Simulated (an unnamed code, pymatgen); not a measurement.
**What does Ca₃RuS₄ look like in a diffractometer?**

Space group Pmmm (no. 47), a = 3.8955 Å, b = 5.5365 Å, c = 7.6132 Å.

| site | atom | x | y | z |
| --- | --- | --- | --- | --- |
| 1e | Ru | 0 | 1/2 | 0 |
| 2s | Ca | 1/2 | 0 | 0.7599 |
| 1g | Ca | 0 | 1/2 | 1/2 |
| 2t | S | 1/2 | 1/2 | 0.2073 |
| 1a | S | 0 | 0 | 0 |
| 1c | S | 0 | 0 | 1/2 |

A made-up structure: cell and coordinates come from a PBE relaxation of a made-up starting structure.

Predict the lines for Cu Kα1 X-rays, λ = 1.54056 Å, 10° to 50° (lines of intensity 1 or more), with isotropic B of 0.33 Å² (Ru), 0.29 Å² (Ca) and 0.45 Å² (S).

```tsv
2θ (°)	d (Å)	I	hkl
11.614	7.6132	34.4	001
15.995	5.5365	8.5	010
19.811	4.4777	15.7	011
22.809	3.8955	3.8	100
23.349	3.8066	4.9	002
25.667	3.4679	2.1	101
27.983	3.1859	11.4	110
28.431	3.1367	13.1	012
30.389	2.9390	4.6	111
32.312	2.7683	55.6	020
32.870	2.7226	100.0	102
34.444	2.6016	4.9	021
36.756	2.4431	3.2	112
39.919	2.2565	1.7	120
40.248	2.2388	2.3	022
41.714	2.1635	1.3	121
42.478	2.1263	5.8	103
45.667	1.9850	5.2	113
46.591	1.9477	17.9	200
46.760	1.9411	67.0	122
47.745	1.9033	13.4	004
48.185	1.8870	1.8	201
```

The strongest lines are 102 at 32.87°, 122 at 46.76° and 020 at 32.31°. These are simulated lines (pymatgen; kinematic powder X-ray diffraction, neutral independent atoms without anomalous dispersion, Lorentz-polarisation factor of an unpolarised beam without monochromator).

Intensity goes as |F|² × multiplicity × Lorentz-polarisation factor, with F = Σ f exp(−B s²) × Σ exp 2πi(hx + ky + lz) over the elements, s = sin θ/λ (f in electrons):

| hkl | s (Å⁻¹) | Ru: f·T × phase sum | Ca: f·T × phase sum | S: f·T × phase sum | abs F | m | LP | I |
| --- | --- | --- | --- | --- | --- | --- | --- | --- |
| 102 | 0.184 | 35.47 × (1.00) | 14.61 × (2.98) | 11.39 × (3.72) | 121.4 | 4 | 22.2 | 100.0 |
| 002 | 0.131 | 38.72 × (1.00) | 16.23 × (-0.98) | 13.08 × (0.28) | 26.4 | 2 | 46.0 | 4.9 |
| 120 | 0.222 | 33.30 × (1.00) | 13.48 × (-1.00) | 10.34 × (0.00) | 19.8 | 4 | 14.5 | 1.7 |

For 102, |F| is 97 % of what all atoms in phase would give; for 120 it is 17 %.

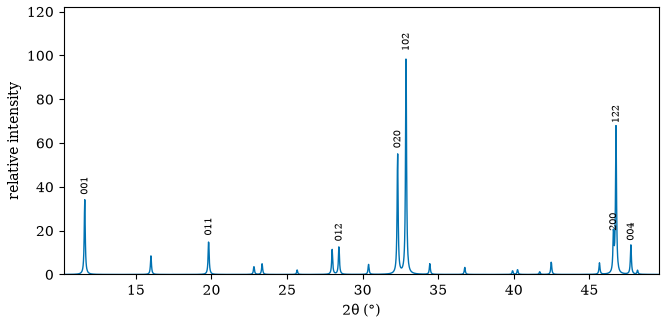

The lines, drawn with a common width; the strongest carry their indices.

Measured cost of the runs behind these results (Ca3RuS4), all on 4 threads of Intel Xeon Platinum 8375C at 2.90GHz (Ice Lake), shared host:

| program | run | level | atoms | k-mesh | cutoff | wall time |
| --- | --- | --- | --- | --- | --- | --- |
| pymatgen | X-ray powder pattern | – | – | – | – | 1.1 s |
| unnamed code | cell relaxation | PBE | 8 | 7×5×4 | 420 eV | 22 s |

[Logs are printed without paths, hosts, clocks, repeated set-up lines and the standing remarks that a program may print on its own settings, such as how far it seeks lower states.]

[A formula made up here can match a known compound.]
